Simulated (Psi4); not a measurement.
# SiPH3F− (SMILES F[SiH-]P): HF/aug-pcseg-2 (density fitting, sweep point 3)

What is the vertical ionisation energy of SiPH3F− at HF/aug-pcseg-2 (density fitting, sweep point 3)? 

The calculation is run with Psi4 1.11.

**1. Starting point**

The species is SiPH3F− (6 atoms), meant as a singlet with charge -1. SMILES: `F[SiH-]P`. The shape is that of a GFN2-xTB optimisation. This is one conformer, not always the lowest.

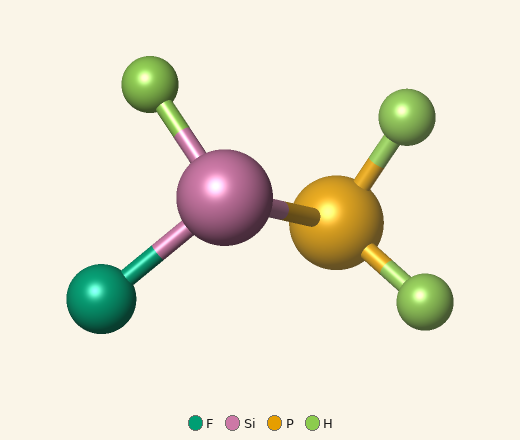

The structure, seen from a chosen angle (fluorine teal, silicon pink, phosphorus amber, hydrogen green).

**2. The energy at HF/aug-pcseg-2 (density fitting, sweep point 3)**

File calc.inp:

```
memory 1600 MB

molecule geom {
  -1 1
  F     -2.75314199    -2.84201581     1.25031839
  Si    -1.50116064    -0.90275996    -0.96389260
  P      1.50535583     1.20417128     1.19699032
  H      0.27009855    -2.90689011    -1.96195146
  H      2.43814354     2.11673892    -1.04989404
  H      0.04072360     3.33075568     1.52842939
  units au
  symmetry c1
}

set puream true
set scf_type df

e_tot, wfn = energy("hf/aug-pcseg-2", return_wfn=True)
```

Started as:

```console
$ psi4 calc.inp calc.out -n 1
```

calc.out:

```text
Psi4 1.11 release

   => Loading Basis Set <=

    Name: AUG-PCSEG-2
    Role: ORBITAL
    Keyword: BASIS

         ---------------------------------------------------------
                                   SCF
                              RHF Reference
                        1 Threads,   1525 MiB Core
         ---------------------------------------------------------

  ==> Geometry <==

    Molecular point group: c1
    Full point group: C1

    Geometry (in Bohr), charge = -1, multiplicity = 1:

       Center              X                  Y                   Z               Mass
    ------------   -----------------  -----------------  -----------------  -----------------
         F           -2.198557214259    -2.355529912876     0.850583380022    18.998403162730
         SI          -0.946575864259    -0.416274062876    -1.363627609978    27.976926534650
         P            2.059940605741     1.690657177124     0.797255310022    30.973761998420
         H            0.824683325741    -2.420404212876    -2.361686469978     1.007825032230
         H            2.992728315741     2.603224817124    -1.449629049978     1.007825032230
         H            0.595308375741     3.817241577124     1.128694380022     1.007825032230

  Running in c1 symmetry.

  Rotational constants: A =      0.57928  B =      0.12299  C =      0.10659 [cm^-1]
  Rotational constants: A =  17366.26756  B =   3687.17207  C =   3195.37571 [MHz]
  Nuclear repulsion =  141.611045440840684

  Charge       = -1
  Multiplicity = 1
  Electrons    = 42
  Nalpha       = 21
  Nbeta        = 21

  ==> Algorithm <==

  SCF Algorithm Type is DF.
  DIIS enabled.
  MOM disabled.
  Fractional occupation disabled.
  Guess Type is SAD.
  Energy threshold   = 1.00e-06
  Density threshold  = 1.00e-06
  Integral threshold = 1.00e-12

  ==> Primary Basis <==

  Basis Set: AUG-PCSEG-2
    Blend: AUG-PCSEG-2
    Number of shells: 73
    Number of basis functions: 215
    Number of Cartesian functions: 248
    Spherical Harmonics?: true
    Max angular momentum: 3

   => Loading Basis Set <=

    Name: (AUG-PCSEG-2 AUX)
    Role: JKFIT
    Keyword: DF_BASIS_SCF

  ==> Integral Setup <==

  DFHelper Memory: AOs need 0.142 GiB; user supplied 1.118 GiB.
  SCF_SUBTYPE=INCORE selected. In-core MEM_DF algorithm will be used.
  Using in-core AOs.

  ==> MemDFJK: Density-Fitted J/K Matrices <==

    J tasked:                   Yes
    K tasked:                   Yes
    wK tasked:                   No
    Memory [MiB]:              1144
    Algorithm:                 Core
    Schwarz Cutoff:           1E-12
    Mask sparsity (%):       1.7047
    Fitting Condition:        1E-10

   => Auxiliary Basis Set <=

  Basis Set: (AUG-PCSEG-2 AUX)
    Blend: DEF2-UNIVERSAL-JKFIT
    Number of shells: 119
    Number of basis functions: 387
    Number of Cartesian functions: 463
    Spherical Harmonics?: true
    Max angular momentum: 4

  Minimum eigenvalue in the overlap matrix is 9.1675578177E-05.
  Reciprocal condition number of the overlap matrix is 9.0463003706E-06.
    Using symmetric orthogonalization.

  ==> Pre-Iterations <==

  SCF Guess: Superposition of Atomic Densities via on-the-fly atomic UHF (no occupation information).

   -------------------------
    Irrep   Nso     Nmo
   -------------------------
     A        215     215
   -------------------------
    Total     215     215
   -------------------------

  ==> Iterations <==

                           Total Energy        Delta E     RMS |[F,P]|

   @DF-RHF iter SAD:  -730.15329720243119   -7.30153e+02   0.00000e+00
   @DF-RHF iter   1:  -730.85564685989300   -7.02350e-01   1.96096e-03 ADIIS/DIIS
   @DF-RHF iter   2:  -730.93451682669343   -7.88700e-02   1.21592e-03 ADIIS/DIIS
   @DF-RHF iter   3:  -730.95617301883397   -2.16562e-02   1.89673e-04 ADIIS/DIIS
   @DF-RHF iter   4:  -730.95812338026781   -1.95036e-03   7.35758e-05 DIIS
   @DF-RHF iter   5:  -730.95853158160924   -4.08201e-04   1.99814e-05 DIIS
   @DF-RHF iter   6:  -730.95857653225062   -4.49506e-05   6.02270e-06 DIIS
   @DF-RHF iter   7:  -730.95858170582324   -5.17357e-06   1.80531e-06 DIIS
   @DF-RHF iter   8:  -730.95858228356303   -5.77740e-07   5.91579e-07 DIIS
  Energy and wave function converged.

  ==> Post-Iterations <==

    Orbital Energies [Eh]
    ---------------------

    Doubly Occupied:

       1A    -79.687250     2A    -68.521895     3A    -26.046219
       4A     -7.277624     5A     -5.909970     6A     -5.172921
       7A     -5.172300     8A     -5.171562     9A     -4.016005
      10A     -4.015465    11A     -4.014391    12A     -1.345391
      13A     -0.681983    14A     -0.520594    15A     -0.440158
      16A     -0.435544    17A     -0.373345    18A     -0.344648
      19A     -0.248475    20A     -0.207122    21A     -0.076781

    Virtual:

      22A      0.124975    23A      0.130581    24A      0.135744
      25A      0.145348    26A      0.147312    27A      0.154747
      28A      0.168266    29A      0.178759    30A      0.189456
      31A      0.239815    32A      0.251043    33A      0.260497
      34A      0.271084    35A      0.274980    36A      0.281898
      37A      0.294395    38A      0.298627    39A      0.303542
      40A      0.308665    41A      0.310479    42A      0.316135
      43A      0.327179    44A      0.336276    45A      0.343995
      46A      0.350152    47A      0.357446    48A      0.363600
      49A      0.369212    50A      0.375419    51A      0.394149
      52A      0.407021    53A      0.422992    54A      0.430106
      55A      0.444399    56A      0.464117    57A      0.467943
      58A      0.491589    59A      0.495841    60A      0.499091
      61A      0.508288    62A      0.527580    63A      0.547969
      64A      0.553317    65A      0.568738    66A      0.576279
      67A      0.585607    68A      0.587508    69A      0.595753
      70A      0.605220    71A      0.607669    72A      0.611397
      73A      0.620652    74A      0.627589    75A      0.629483
      76A      0.636095    77A      0.638152    78A      0.641778
      79A      0.646346    80A      0.657356    81A      0.664380
      82A      0.667553    83A      0.692157    84A      0.699548
      85A      0.706852    86A      0.722484    87A      0.732524
      88A      0.746582    89A      0.759073    90A      0.767394
      91A      0.773425    92A      0.787397    93A      0.794712
      94A      0.821924    95A      0.842259    96A      0.857916
      97A      0.873833    98A      0.896511    99A      0.901641
     100A      0.911247   101A      0.937704   102A      0.968703
     103A      0.998408   104A      1.038370   105A      1.052932
     106A      1.074219   107A      1.092602   108A      1.108631
     109A      1.138651   110A      1.147484   111A      1.170100
     112A      1.234580   113A      1.246475   114A      1.253438
     115A      1.274001   116A      1.292411   117A      1.298961
     118A      1.307545   119A      1.313259   120A      1.346219
     121A      1.375808   122A      1.408764   123A      1.434707
     124A      1.508236   125A      1.515625   126A      1.543622
     127A      1.602396   128A      1.638669   129A      1.658245
     130A      1.690781   131A      1.705146   132A      1.793375
     133A      1.819558   134A      1.902615   135A      1.950748
     136A      1.987541   137A      2.024442   138A      2.055663
     139A      2.067488   140A      2.105383   141A      2.197263
     142A      2.210853   143A      2.288996   144A      2.298713
     145A      2.325390   146A      2.360592   147A      2.378223
     148A      2.397072   149A      2.425458   150A      2.467600
     151A      2.480233   152A      2.529928   153A      2.566297
     154A      2.627558   155A      2.672446   156A      2.697433
     157A      2.763810   158A      2.818497   159A      2.934066
     160A      2.943537   161A      2.966046   162A      2.975357
     163A      3.178413   164A      3.799860   165A      3.839507
     166A      3.899520   167A      3.943196   168A      3.966165
     169A      3.979340   170A      3.997682   171A      4.009923
     172A      4.102689   173A      4.113411   174A      4.304803
     175A      4.330145   176A      4.345970   177A      4.418002
     178A      4.419094   179A      4.458523   180A      4.465082
     181A      4.532380   182A      4.673390   183A      4.690264
     184A      4.806085   185A      4.837404   186A      4.897468
     187A      4.931917   188A      4.943525   189A      5.057883
     190A      5.101088   191A      5.133409   192A      5.156939
     193A      5.171404   194A      5.203769   195A      5.215433
     196A      5.225973   197A      5.244963   198A      5.273658
     199A      5.303908   200A      5.422492   201A      5.470974
     202A      5.517376   203A      5.537707   204A      5.596957
     205A      5.715412   206A      5.761160   207A      5.821065
     208A      6.237537   209A      8.560481   210A      8.581764
     211A      8.665642   212A      8.693986   213A      8.941054
     214A     15.411643   215A     20.589420

    Final Occupation by Irrep:
              A
    DOCC [    21 ]
    NA   [    21 ]
    NB   [    21 ]

  @DF-RHF Final Energy:  -730.95858228356303

   => Energetics <=

    Nuclear Repulsion Energy =            141.6110454408406838
    One-Electron Energy =               -1305.7804871562075277
    Two-Electron Energy =                 433.2108594318040105
    Total Energy =                       -730.9585822835629187

Computation Completed

Properties will be evaluated at   0.000000,   0.000000,   0.000000 [a0]

Properties computed using the SCF density matrix

 Multipole Moments:

 ------------------------------------------------------------------------------------
     Multipole            Electronic (a.u.)      Nuclear  (a.u.)        Total (a.u.)
 ------------------------------------------------------------------------------------

 L = 1.  Multiply by 2.5417464519 to convert [e a0] to [Debye]
 Dipole X            :         -1.7253682            2.2727521            0.5473838
 Dipole Y            :         -2.0647301            2.3323137            0.2675836
 Dipole Z            :          2.7074086           -2.1593276            0.5480810
 Magnitude           :                                                    0.8195260

 ------------------------------------------------------------------------------------

	total time  =          2 seconds =       0.03 minutes

    Psi4 run time: 0:00:02.05
```

Wall time 3.3 s (1 thread of Intel Xeon Platinum 8488C (Sapphire Rapids), shared host); peak memory 0.36 GiB.

(Part 1 of 2 ends here.)
